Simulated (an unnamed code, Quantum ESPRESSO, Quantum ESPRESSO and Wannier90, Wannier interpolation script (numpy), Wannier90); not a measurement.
# 1T TaS2 monolayer: spin Hall conductivity from Wannier functions

How well does 1T TaS2 monolayer turn a charge current into a spin current?

Main program and level: Quantum ESPRESSO and Wannier90; PBE, plane waves, spinors with spin–orbit coupling; Wannier interpolation.

## Step 1: The starting structure

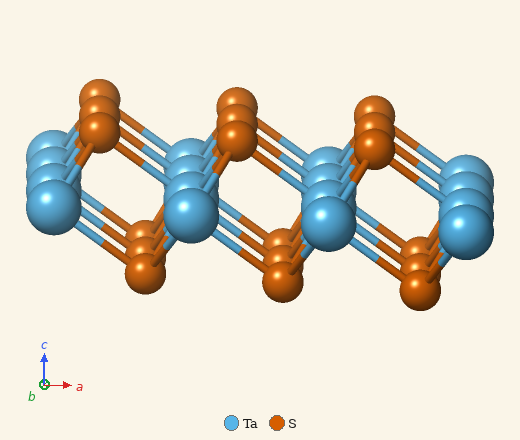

The starting structure, seen nearly edge on (tantalum blue, sulfur orange). 3×3×1 cells are drawn. Some periodic images of atoms are drawn too.

The cell holds 3 atoms: 1 Ta and 2 S. Its edges and angles: a = 3.773 Å, b = 3.773 Å, c = 16.170 Å, α = 90.0°, β = 90.0°, γ = 120.0°. own sheet built from covalent radii, 13 A of vacuum; start for a relaxation. Vacuum lies along c.

 

## Step 2: Coarse relaxation

The built sheet is only a guess, so atoms and in-plane cell are relaxed first, cheaply: no spin–orbit coupling and a coarse mesh. The height of the cell is held.

input.yaml

```yaml
crystal:
  lattice:
    - [3.773, 0.0, 0.0]
    - [-1.8865, 3.267514, 0.0]
    - [0.0, 0.0, 16.17]
  atoms:
    - { symbol: Ta, position: [0.0, 0.0, 0.5] }
    - { symbol: S, position: [0.33333333, 0.66666667, 0.59813068] }
    - { symbol: S, position: [0.66666667, 0.33333333, 0.40186932] }
kpoints:
  mp_grid: { grid: [5, 5, 1] }
scf:
  occupations: { method: fermi_dirac, width: 0.05 }
  max_iter: 100
hamiltonian:
  xc: pbe
relax:
  adjacent_minimum: "off"
  f_tol: 0.05
  max_steps: 40
  cell: { fix: [c, alpha, beta] }
```

Started as:

```bash
> dft run input.yaml --threads 4 --pin off --max-ram 10240MiB --backend cpu --events-out ev --progress --plain --runs-dir out
```

Numbers of over 12 decimals in the logs are rounded to 6 here.

What it wrote:

```text
Engine: dft, x86_64-unknown-linux-gnu
Pseudopotentials: kind: paw
Pseudopotential: Ta, paw, valence charge 13, recommended cutoff 420 eV (normal), Ta.paw
Pseudopotential: S, paw, valence charge 6, recommended cutoff 420 eV (normal), S.paw
Functional definition: PBE
  parameter kappa = 0.804
  parameter beta = 0.066725
  exchange = pbe_x(kappa = kappa, mu = beta*pi^2/3)
[...]
F+E_penalty+E_count = -11739.52692408 eV   max|allowed force component| = 5.926e-4 eV/Å   (the final SCF, on the basis selected at the relaxed cell)
  cell:  # Å, volume = 161.4732 Å³
    - [3.395704, 0, 0]
    - [-1.697852, 2.940766, 0]
    - [0, 0, 16.17]
  atoms:
    - { symbol: Ta, position: [0, 0, 0.5] }
    - { symbol: S, position: [0.333333, 0.666667, 0.593912] }
    - { symbol: S, position: [0.666667, 0.333333, 0.406088] }
[key lines of the parts left out:]
SCF converged after 5 iterations
Free energy (F): -11739.526924 eV
Fermi energy:    0.548208 eV
P = ⅓ Tr σ = -0.0035 GPa (-0.035 kbar)
```

Wall time 3.7 s (4 threads of Intel Xeon Platinum 8559C (Emerald Rapids), shared host); peak memory 0.49 GiB; 8.6 s of CPU time.

Relaxation path:

| step | energy less that of the first step (eV) | largest force component (eV/Å) | pressure (GPa) | volume (Å³) |
| --- | --- | --- | --- | --- |
| 1 | 0.0000 | 2.3147 | -7.07 | 199.35 |
| 2 | -0.8639 | 0.0587 | -2.95 | 189.73 |
| 3 | -1.2157 | 0.4702 | -0.36 | 171.25 |
| 4 | -1.2796 | 0.2323 | 0.09 | 157.95 |
| 5 | -1.2919 | 0.0176 | -0.03 | 161.93 |
| 6 | -1.2921 | 0.0009 | 0.00 | 161.47 |
| 7* | -1.2912 | 0.0006 | 0.00 | 161.47 |

Relaxation steps marked * repeat the geometry before them on a plane-wave basis chosen anew for their cell, so energy and pressure can jump there.

Forces are held to the 12 operations that the run works with; a distortion that breaks them can't arise in this run.

| cell as run | before | after | change |
| --- | --- | --- | --- |
| a (Å) | 3.773 | 3.396 | -10.0 % |
| b (Å) | 3.773 | 3.396 | -10.0 % |

The atoms that moved most (Å, along periodic axes as changes of fractional coordinates times the final cell, across vacuum about the mean position):

| atom | dx | dy | dz | length |
| --- | --- | --- | --- | --- |
| S2 | 0.000 | 0.000 | -0.068 | 0.068 |
| S3 | 0.000 | 0.000 | 0.068 | 0.068 |

Final coordinates:

```xyz
3
Lattice="3.3957 0.0000 0.0000 -1.6979 2.9408 0.0000 0.0000 0.0000 16.1700" Properties=species:S:1:pos:R:3
Ta    0.0000    0.0000    8.0850
S     0.0000    1.9605    9.6036
S     1.6979    0.9803    6.5664
```

## Step 3: Relaxation

A finer mesh and a tighter force limit finish the relaxation; a new start also renews the basis for the changed cell.

input.yaml

```yaml
crystal:
  lattice:
    - [3.3957041819, 0.0, 0.0]
    - [-1.697852091, 2.9407660853, 0.0]
    - [0.0, 0.0, 16.17]
  atoms:
    - { symbol: Ta, position: [0.0, 0.0, 0.5] }
    - { symbol: S, position: [0.3333333333, 0.6666666667, 0.5939117012] }
    - { symbol: S, position: [0.6666666667, 0.3333333333, 0.4060882988] }
kpoints:
  mp_grid: { grid: [8, 8, 1] }
scf:
  occupations: { method: fermi_dirac, width: 0.05 }
  max_iter: 100
hamiltonian:
  xc: pbe
relax:
  adjacent_minimum: "off"
  f_tol: 0.01
  max_steps: 60
  cell: { fix: [c, alpha, beta] }
```

What it wrote:

```text
[...]
Crystal: 3 atoms, lattice volume = 161.473 Å³
Basis set: ecut = 420 eV, 3163 PW (Γ), exchange–correlation on 48×48×240 points (8 copies of the dense FFT grid, shifted against one another)
Bands: 17, of which v1, the nominal top of the filled ones, is band 13 counted from 1 (12 counted from 0)
Symmetry: 12 space group operations
[...]
k-points: 10 of 64
[...]
-0.000000       0.000000       0.010354
  P = ⅓ Tr σ = -0.0215 GPa (-0.215 kbar)
--- Relaxed structure (3 steps of the walk, 2 accepted, 1 SCFs on fresh bases) ---
[...]
cell:  # Å, volume = 160.1911 Å³
    - [3.382197, 2.8752811499394467e-11, 0]
    - [-1.691098, 2.929068, 0]
    - [0, 0, 16.17]
  atoms:
    - { symbol: Ta, position: [0, 0, 0.5] }
    - { symbol: S, position: [0.333333, 0.666667, 0.594752] }
    - { symbol: S, position: [0.666667, 0.333333, 0.405248] }
[key lines of the parts left out:]
SCF converged after 4 iterations
Free energy (F): -11739.477818 eV
Fermi energy:    0.497541 eV
```

Wall time 1.6 s (4 threads); peak memory 0.48 GiB.

The steps of the relaxation:

| step | energy less that of the first step (eV) | largest force component (eV/Å) | pressure (GPa) | volume (Å³) |
| --- | --- | --- | --- | --- |
| 1 | 0.0000 | 0.1192 | 0.02 | 161.47 |
| 2 | -0.0001 | 0.1524 | -0.12 | 158.85 |
| 3 | -0.0025 | 0.0034 | -0.02 | 160.19 |
| 4* | -0.0024 | 0.0034 | -0.02 | 160.19 |

Relaxation steps marked * repeat the geometry before them on a plane-wave basis chosen anew for their cell, so energy and pressure can jump there. Relaxation step 2 was tried and not accepted.

The run keeps the 12 symmetry operations that it works with, so distortions that break them were not tested.

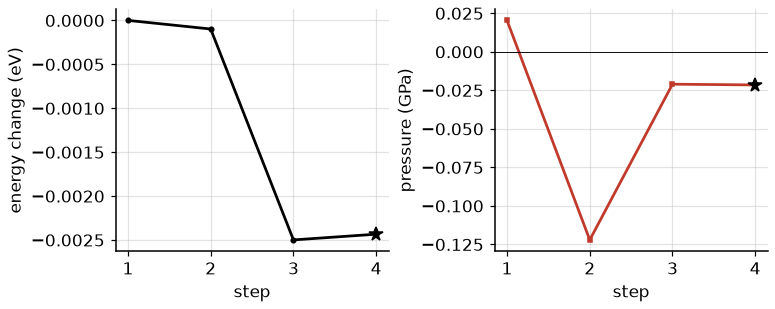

Energy and pressure along the relaxation. Stars mark steps on a basis chosen anew.

| cell as run | before | after | change |
| --- | --- | --- | --- |
| a (Å) | 3.396 | 3.382 | -0.4 % |
| b (Å) | 3.396 | 3.382 | -0.4 % |

The atoms that moved most (Å, along periodic axes as changes of fractional coordinates times the final cell, across vacuum about the mean position):

| atom | dx | dy | dz | length |
| --- | --- | --- | --- | --- |
| S2 | 0.000 | 0.000 | 0.014 | 0.014 |
| S3 | 0.000 | 0.000 | -0.014 | 0.014 |

Final coordinates:

```cif
data_structure
_symmetry_space_group_name_H-M 'P 1'
_symmetry_Int_Tables_number 1
_cell_length_a 3.3822
_cell_length_b 3.3822
_cell_length_c 16.1700
_cell_angle_alpha 90.000
_cell_angle_beta 90.000
_cell_angle_gamma 120.000
_cell_volume 160.19
loop_
_atom_site_label
_atom_site_type_symbol
_atom_site_fract_x
_atom_site_fract_y
_atom_site_fract_z
_atom_site_occupancy
Ta1 Ta 0.00000 0.00000 0.50000 1
S2 S 0.33333 0.66667 0.59475 1
S3 S 0.66667 0.33333 0.40525 1
```

The relaxations use PAW potentials, the runs below norm-conserving ones.

## Step 4: Self-consistent run

Without spin–orbit coupling the spin Hall conductivity of a non-magnetic crystal vanishes, so the run uses two-component states. It also sets the energy scale for the windows of the Wannier step.

scf.in

```
&control
  calculation = 'scf', prefix = 'w', outdir = './tmp', pseudo_dir = './pseudo'
/
&system
  ibrav = 0, nat = 3, ntyp = 2
  ecutwfc = 59
  occupations = 'smearing', smearing = 'fd', degauss = 0.003675
  nbnd = 39
  noncolin = .true., lspinorb = .true.
/
&electrons
  conv_thr = 1e-09, mixing_beta = 0.1, mixing_mode = 'plain', electron_maxstep = 100
/
CELL_PARAMETERS angstrom
 3.38219653 0.00000000 0.00000000
 -1.69109827 2.92906812 -0.00000000
 0.00000000 -0.00000000 16.17000000
ATOMIC_SPECIES
 Ta 1.0 Ta.upf
 S 1.0 S.upf
ATOMIC_POSITIONS crystal
 Ta 0.00000000 -0.00000000 0.50000000
 S 0.33333333 0.66666667 0.59475214
 S 0.66666667 0.33333333 0.40524786
K_POINTS automatic
 7 7 1 0 0 0
```

Started as:

```bash
> OMP_NUM_THREADS=1 mpirun -n 4 pw.x -nk 4 -in scf.in > scf.out
```

What it wrote:

```text
[excerpt: banner, timings and solver notes left out]
Program PWSCF v.7.5 starts
     bravais-lattice index     =            0
     lattice parameter (alat)  =       6.3914  a.u.
     unit-cell volume          =    1081.0230 (a.u.)^3
     number of atoms/cell      =            3
     number of atomic types    =            2
     number of electrons       =        25.00
     number of Kohn-Sham states=           39
     kinetic-energy cutoff     =      59.0000  Ry
     charge density cutoff     =     236.0000  Ry
     scf convergence threshold =      1.0E-09
     mixing beta               =       0.1000
     number of iterations used =            8  plain     mixing
     Exchange-correlation= PBE
                           (   1   4   3   4   0   0   0)
     Non magnetic calculation with spin-orbit
     celldm(1)=   6.391425  celldm(2)=   0.000000  celldm(3)=   0.000000
     celldm(4)=   0.000000  celldm(5)=   0.000000  celldm(6)=   0.000000
     crystal axes: (cart. coord. in units of alat)
               a(1) = (   1.000000   0.000000   0.000000 )
               a(2) = (  -0.500000   0.866025  -0.000000 )
               a(3) = (   0.000000  -0.000000   4.780917 )
     reciprocal axes: (cart. coord. in units 2 pi/alat)
               b(1) = (  1.000000  0.577350  0.000000 )
               b(2) = ( -0.000000  1.154701  0.000000 )
               b(3) = ( -0.000000  0.000000  0.209165 )
     PseudoPot. # 1 for Ta read from file:
     ./pseudo/Ta.upf
     Pseudo is Norm-conserving + core correction, Zval = 13.0
     Generated using ONCVPSP code by D. R. Hamann
     PseudoPot. # 2 for S  read from file:
     ./pseudo/S.upf
     Pseudo is Norm-conserving + core correction, Zval =  6.0
     Generated using ONCVPSP code by D. R. Hamann
     atomic species   valence    mass     pseudopotential
     Ta               13.00     1.00000     Ta( 1.00)
     S                 6.00     1.00000     S ( 1.00)
     12 Sym. Ops., with inversion, found
   Cartesian axes
     site n.     atom                  positions (alat units)
         1        Ta     tau(   1) = (   0.0000000   0.0000000   2.3904584  )
         2        S      tau(   2) = (  -0.0000000   0.5773503   2.8434605  )
         3        S      tau(   3) = (   0.5000000   0.2886751   1.9374563  )
     number of k points=     8  Fermi-Dirac smearing, width (Ry)=  0.0037
                       cart. coord. in units 2pi/alat
        k(    1) = (   0.0000000   0.0000000   0.0000000), wk =   0.0204082
[... cut ...]
   -13.3300 -13.3300 -12.5724 -12.5724  -4.6988  -4.6988  -4.4522  -4.4522
    -3.5991  -3.5991  -2.7496  -2.7496  -2.2657  -2.2657  -1.3954  -1.3954
     0.7870   0.7870   1.2968   1.2968   2.5447   2.5447   3.9856   3.9856
     4.3918   4.3918   6.1583   6.1583   6.6157   6.6157   7.4495
          k = 0.1429 0.4124 0.0000 (  8290 PWs)   bands (ev):
   -68.2021 -68.2021 -41.1028 -41.1028 -32.5096 -32.5096 -32.3519 -32.3519
   -12.6902 -12.6902 -12.3911 -12.3911  -5.1905  -5.1905  -4.5432  -4.5432
    -3.6300  -3.6300  -3.3596  -3.3596  -2.6434  -2.6434  -2.0105  -2.0105
     0.5963   0.5963   1.9154   1.9154   3.2339   3.2339   4.0649   4.0649
     5.5659   5.5659   6.6856   6.6856   7.1548   7.1548   7.5557
          k = 0.1429 0.5774 0.0000 (  8284 PWs)   bands (ev):
   -68.2002 -68.2002 -41.1112 -41.1112 -32.5451 -32.5451 -32.3542 -32.3542
   -12.5698 -12.5698 -12.0748 -12.0748  -5.8500  -5.8500  -4.4241  -4.4241
    -3.6274  -3.6274  -3.3271  -3.3271  -2.7268  -2.7268  -2.2994  -2.2994
     0.4402   0.4402   2.6904   2.6904   3.1656   3.1656   4.4531   4.4531
     5.4782   5.4782   6.3871   6.3871   6.8831   6.8831   8.5550
          k = 0.2857 0.4949 0.0000 (  8326 PWs)   bands (ev):
   -68.1997 -68.1997 -41.1131 -41.1131 -32.5395 -32.5395 -32.3703 -32.3703
   -12.3506 -12.3506 -12.2122 -12.2122  -5.1911  -5.1911  -4.6634  -4.6634
    -4.0735  -4.0735  -3.3082  -3.3082  -3.0900  -3.0900  -2.5831  -2.5831
     1.5327   1.5327   1.8324   1.8324   2.9045   2.9045   4.2462   4.2462
     5.5821   5.5821   6.9197   6.9197   7.9290   7.9291   8.2054
     the Fermi energy is     0.5443 ev
!    total energy              =    -174.83784661 Ry
     estimated scf accuracy    <          1.0E-11 Ry
     smearing contrib. (-TS)   =      -0.00214901 Ry
     internal energy E=F+TS    =    -174.83569760 Ry
     The total energy is F=E-TS. E is the sum of the following terms:
     one-electron contribution =    -657.39602544 Ry
     hartree contribution      =     328.79890684 Ry
     xc contribution           =     -42.36232827 Ry
     ewald contribution        =     196.12374927 Ry
     convergence has been achieved in  16 iterations
     XML data file, charge density, pseudopotentials, collected wavefunctions
     Called by init_run:
     Called by electrons:
     Called by c_bands:
     Called by *egterg:
     Called by h_psi:
     General routines
     Parallel routines
=------------------------------------------------------------------------------=
   JOB DONE.
=------------------------------------------------------------------------------=
=------------------------------------------------------------------------------=
   JOB DONE.
=------------------------------------------------------------------------------=
```

Numbers from this step:

```yaml
fermi_energy: 0.5443 eV
```

The run, held to time reversal, converged; its Fermi energy lies at 0.54 eV on this program's zero.

## Step 5: States along a path

A path that lies mostly off the mesh serves as the test of the interpolation.

bands.in

```
&control
  calculation = 'bands', prefix = 'w', outdir = './tmp', pseudo_dir = './pseudo', verbosity = 'low'
/
&system
  ibrav = 0, nat = 3, ntyp = 2
  ecutwfc = 59
  occupations = 'smearing', smearing = 'fd', degauss = 0.003675
  nbnd = 39
  noncolin = .true., lspinorb = .true.
/
&electrons
  conv_thr = 1e-09, mixing_beta = 0.1, mixing_mode = 'plain', electron_maxstep = 100, diago_full_acc = .true.
/
CELL_PARAMETERS angstrom
 3.38219653 0.00000000 0.00000000
 -1.69109827 2.92906812 -0.00000000
 0.00000000 -0.00000000 16.17000000
ATOMIC_SPECIES
 Ta 1.0 Ta.upf
 S 1.0 S.upf
ATOMIC_POSITIONS crystal
 Ta 0.00000000 -0.00000000 0.50000000
 S 0.33333333 0.66666667 0.59475214
 S 0.66666667 0.33333333 0.40524786
K_POINTS crystal_b
4
 0.00000000 0.00000000 0.00000000 10
 0.50000000 -0.00000000 0.00000000 10
 0.33333333 0.33333333 -0.00000000 10
 0.00000000 0.00000000 0.00000000 10
```

Started as:

```bash
> OMP_NUM_THREADS=1 mpirun -n 4 pw.x -nk 4 -in bands.in > bands.out
```

What it wrote:

```text
[excerpt: banner, timings and solver notes left out]
[banner, memory and clock lines left out]
     bravais-lattice index     =            0
     lattice parameter (alat)  =       6.3914  a.u.
     unit-cell volume          =    1081.0230 (a.u.)^3
     number of atoms/cell      =            3
     number of atomic types    =            2
     number of electrons       =        25.00
     number of Kohn-Sham states=           39
     kinetic-energy cutoff     =      59.0000  Ry
     charge density cutoff     =     236.0000  Ry
     Exchange-correlation= PBE
[...]
4.4779   4.4779   4.9743   4.9743   5.4208   5.4208   6.1406
          k = 0.0000 0.0000 0.0000 (  8313 PWs)   bands (ev):
   -68.2119 -68.2119 -41.0596 -41.0596 -32.3505 -32.3505 -32.3092 -32.3092
   -14.1176 -14.1176 -12.6693 -12.6693  -5.6205  -5.6205  -3.3510  -3.3510
    -3.2600  -3.2600  -2.0768  -2.0768  -0.3289  -0.3289  -0.1975  -0.1975
     0.5663   0.5663   0.6546   0.6546   1.0748   1.0748   4.4806   4.4806
     4.5191   4.5191   4.8642   4.8642   5.3336   5.3336   6.0062
     XML data file, pseudopotentials, collected wavefunctions
```

## Step 6: States on the Wannier mesh

This interface needs every point of a uniform mesh, without symmetry, and many empty states for the outer window.

nscf.in

```
&control
  calculation = 'nscf', prefix = 'w', outdir = './tmp', pseudo_dir = './pseudo', verbosity = 'low'
/
&system
  ibrav = 0, nat = 3, ntyp = 2
  ecutwfc = 59
  occupations = 'smearing', smearing = 'fd', degauss = 0.003675
  nbnd = 102
  noncolin = .true., lspinorb = .true.
  nosym = .true., noinv = .true.
/
&electrons
  conv_thr = 1e-09, mixing_beta = 0.1, mixing_mode = 'plain', electron_maxstep = 100, diago_full_acc = .true.
/
CELL_PARAMETERS angstrom
 3.38219653 0.00000000 0.00000000
 -1.69109827 2.92906812 -0.00000000
 0.00000000 -0.00000000 16.17000000
ATOMIC_SPECIES
 Ta 1.0 Ta.upf
 S 1.0 S.upf
ATOMIC_POSITIONS crystal
 Ta 0.00000000 -0.00000000 0.50000000
 S 0.33333333 0.66666667 0.59475214
 S 0.66666667 0.33333333 0.40524786
K_POINTS crystal
25
 0.0000000000 0.0000000000 0.0000000000 0.04000000
 0.0000000000 0.2000000000 0.0000000000 0.04000000
 0.0000000000 0.4000000000 0.0000000000 0.04000000
 ... (the rest of the uniform mesh)
```

Started as:

```bash
> OMP_NUM_THREADS=1 mpirun -n 4 pw.x -nk 4 -in nscf.in > nscf.out
```

What it wrote:

```text
[excerpt: banner, timings and solver notes left out]
[banner, memory and clock lines left out]
     bravais-lattice index     =            0
     lattice parameter (alat)  =       6.3914  a.u.
     unit-cell volume          =    1081.0230 (a.u.)^3
     number of atoms/cell      =            3
     number of atomic types    =            2
     number of electrons       =        25.00
     number of Kohn-Sham states=          102
     kinetic-energy cutoff     =      59.0000  Ry
     charge density cutoff     =     236.0000  Ry
[...]
14.5624  14.5624  14.7162  14.7162  15.1952  15.1952  15.5597  15.5597
    15.6808  15.6808  15.7084  15.7084  16.2362  16.2362  17.0100  17.0100
    17.7958  17.7958  18.0161  18.0161  18.7427  18.7427  19.2809  19.2809
    19.4296  19.4296  19.9334  19.9334  19.9473  19.9473  20.5921  20.5921
    20.7571  20.7571  22.2005  22.2005  22.3808  22.3808
     the Fermi energy is     0.5495 ev
     (compare with:     0.5443 eV, computed in scf)
     XML data file, pseudopotentials, collected wavefunctions
```

## Step 7: Overlaps, projections and spin matrices

Overlaps between neighbouring points give spreads and the position operator; the spin matrices serve the spin current.

pw2wan.in

```
&inputpp
  outdir = './tmp', prefix = 'w', seedname = 'w'
  write_mmn = .true., write_amn = .true., write_spn = .true., spn_formatted = .true.
/
```

Started as:

```bash
> OMP_NUM_THREADS=1 mpirun -n 4 pw2wannier90.x -in pw2wan.in > pw2wannier90.out
```

What it wrote:

```text
[excerpt: banner, timings and solver notes left out]
[banner, memory and clock lines left out]
     Reading nscf_save data
     ./tmp/w.save/
     IMPORTANT: XC functional enforced from input :
     Exchange-correlation= PBE
                           (   1   4   3   4   0   0   0)
     Any further DFT definition will be discarded
     Please, verify this is what you really want
     Reading collected, re-writing distributed wavefunctions
      Spin CASE ( non-collinear )
  Wannier mode is: standalone
  -----------------
  *** Reading nnkp
  -----------------
[...]
0.000000    0.000000    2.390458  2  1  1    1.000000
[... cut ...]
  *** Compute  A projections
  Number of local k points =       25
  AMN calculated
  ---------------
  *** Compute  M
  ---------------
  Number of local k points =       25
  MMN calculated
  ------------------
  *** Compute  Spin
  ------------------
  Number of local k points =       25
  SPIN calculated
  *** Orbital terms are not computed
  *** SHC terms are not computed
  ----------------
  *** Write bands
  ----------------
  *** Plot info is not printed
  *** Parity info is not printed
  ------------
  *** Stop pp
  ------------
     Internal routines:
     Internal routines:
```

[end of part 1 of 2]

[Logs and program files are shortened in this print: banners, set-up blocks, solver, clock and traceback lines can be left out without a mark of their own.]

[Logs are printed without paths, hosts, clocks, repeated set-up lines and the standing remarks that a program may print on its own settings, such as how far it seeks lower states.]

[Hosts, paths, dates, database ids (printed as entryN), source tags and the programs' standing remarks are cut or masked in the printed files.]

[Where a cell is said to come from a database of computed structures, the database is the Materials Project.]

[Lattice constants of own cells that a recipe calls measured were typed without a cited source.]
